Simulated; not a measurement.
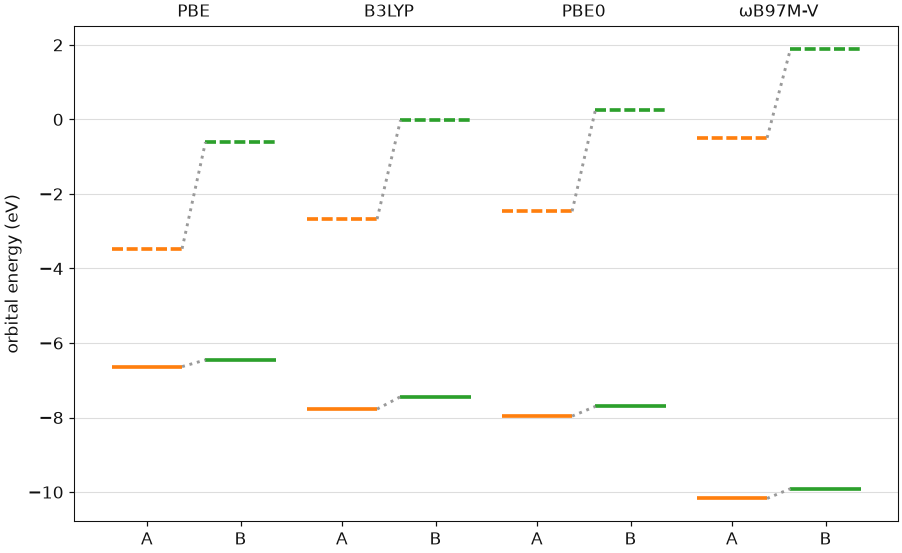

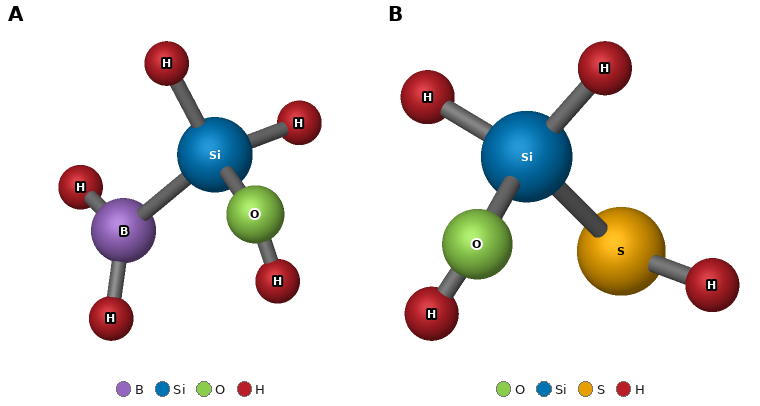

One change: A, BSiH₅O (SMILES B[SiH2]O), becomes B, SiH₄SO (SMILES O[SiH2]S). BH₂ on Si is replaced by SH. HOMO (solid) and LUMO (dashed) computed in def2-TZVPP at PBE0-D4/def2-TZVP geometries, both minima by their frequencies, gas phase. Empty levels above zero depend strongly on the basis.

> What does the change do to HOMO and LUMO?

PBE: the HOMO rises by 0.18 eV, the LUMO rises by 2.86 eV, and the separation goes from 3.16 to 5.84 eV. B3LYP: the HOMO rises by 0.33 eV, the LUMO rises by 2.65 eV, and the separation goes from 5.10 to 7.42 eV. PBE0: the HOMO rises by 0.26 eV, the LUMO rises by 2.73 eV, and the separation goes from 5.50 to 7.96 eV. ωB97M-V: the HOMO rises by 0.26 eV, the LUMO rises by 2.39 eV, and the separation goes from 9.67 to 11.80 eV.

> Do the functionals agree on the effect?

They agree on the direction for both levels; the HOMO shift lies between 0.18 and 0.33 eV and the LUMO shift between 2.39 and 2.86 eV, while the separations themselves differ by up to 6.5 eV between functionals.
